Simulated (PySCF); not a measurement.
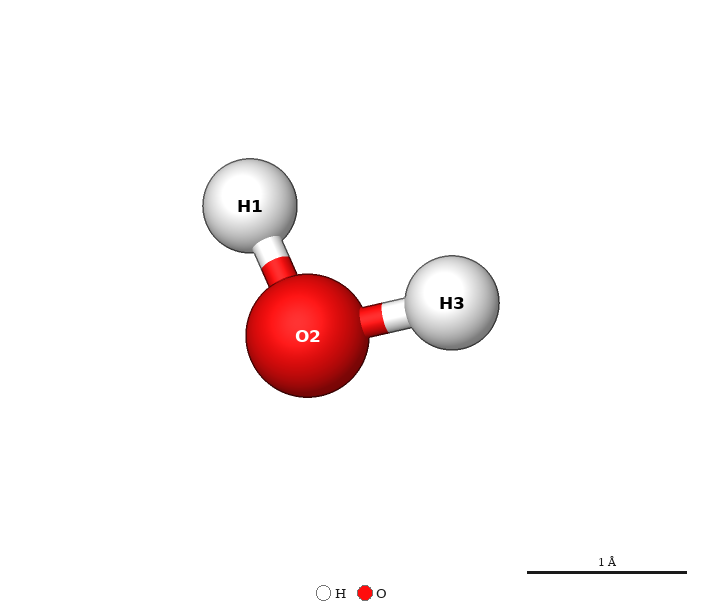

Numbered structure. The geometry was computed by an optimisation with PBE0-D4/def2-TZVP. No frequency run is at hand to confirm it as a minimum.

Give the bond lengths.

| bond | length (Å) |
| --- | --- |
| H1–O2 | 0.960 |
| O2–H3 | 0.960 |

Cost: the PBE0-D4/def2-TZVP relaxation behind this (3 atoms in its input) took 11 s on 4 threads of Intel Xeon at 2.5 GHz. The host was shared with other jobs.
